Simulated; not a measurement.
# Layer-resolved density of states of Cl/Pt(111)

The density of states of Cl/Pt(111), projected onto the atoms of each layer (PBEsol, 6 × 6 k-points in the plane). Symbols along the top name the layers, the dashed line is the Fermi level. The brightest or darkest 1 % of values share one colour.

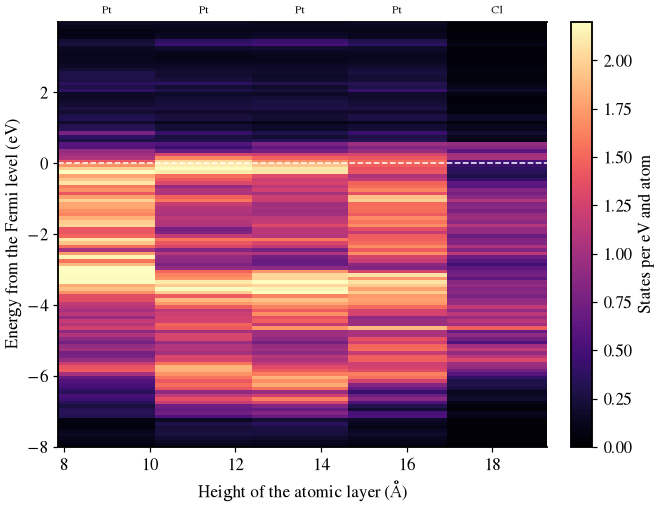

Within 1 eV of the Fermi level the Pt layer at 9.0 Å has the most states, 1.27 per eV and atom, and the Cl layer at 18.1 Å the fewest, 0.55. There is one Cl atom to 13.3 Å² of surface. Cl sits on the upper face alone, on top of metal atoms; whether it would rather sit elsewhere isn't told here. The lower face is bare. Spin–orbit coupling is left out.

Values given without a source come from calculations.

Run time: 7.7 min on 4 threads of Intel Xeon Platinum 8259CL at 2.50GHz (Skylake/Cascade Lake), shared host (relaxation of atoms and DOS, PBEsol, Pt8Cl, 18 atoms, k-mesh 6×6×1, cutoff 420 eV).
